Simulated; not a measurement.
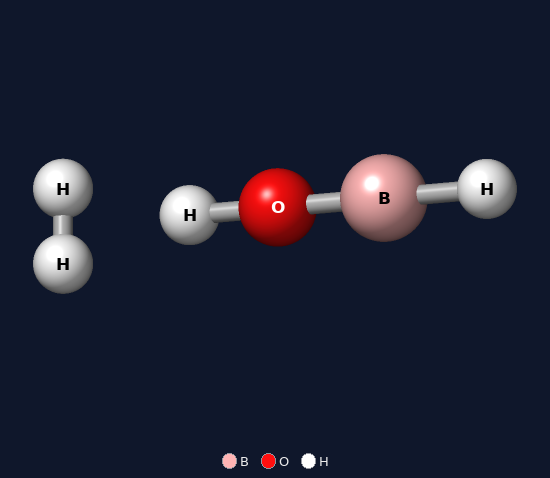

The species has charge +1 and is a spin singlet. The computed structure is the end point of a PBE0-D4/def2-TZVP optimisation. No frequency run is at hand to confirm it as a minimum. Properties computed with RKS PBE0-D4/def2-TZVPP.

What does the calculation give?

The species is BH4O(+).
- HOMO energy (Kohn–Sham orbital): −18.51 eV
- LUMO energy (Kohn–Sham orbital): −7.14 eV
- HOMO–LUMO gap: 11.37 eV

The PBE0-D4/def2-TZVPP run behind this (6 atoms in its input) took 0.65 s of wall time on 2 threads of Arm Neoverse V2. The host was shared, so the time is rough. The program was a development build.
